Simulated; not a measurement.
# Band gap in an electric field: 1T-BiSI bilayer, like faces together

Runs of 1T-BiSI bilayer, like faces together, by PBEsol; each point is a run of its own. Spin–orbit coupling is left out, which changes the bands of Bi strongly.

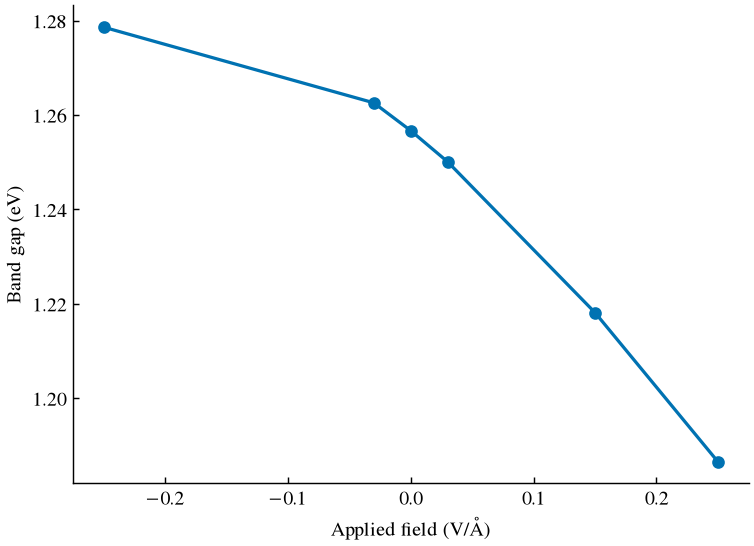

Without a field the gap is 1.26 eV; at 0.25 V/Å it is 1.19 eV.

| Applied field (V/Å) | Band gap (eV) |
| --- | --- |
| −0.25 | 1.28 |
| −0.03 | 1.26 |
| 0 | 1.26 |
| 0.03 | 1.25 |
| 0.15 | 1.22 |
| 0.25 | 1.19 |

Values given without a source come from calculations.

Wall times in the study that this comes from, which may hold more runs than are used here (PBEsol-D3(BJ), BiSI, 6 atoms, k-mesh 12×12×1, cutoff 420 eV), all on 4 threads of Arm Neoverse N1, shared host:

| run | runs | wall time |
| --- | --- | --- |
| SCF, bands and DOS | 2 | 57 to 61 s each |
| SCF and bands | 4 | 55 to 65 s each |
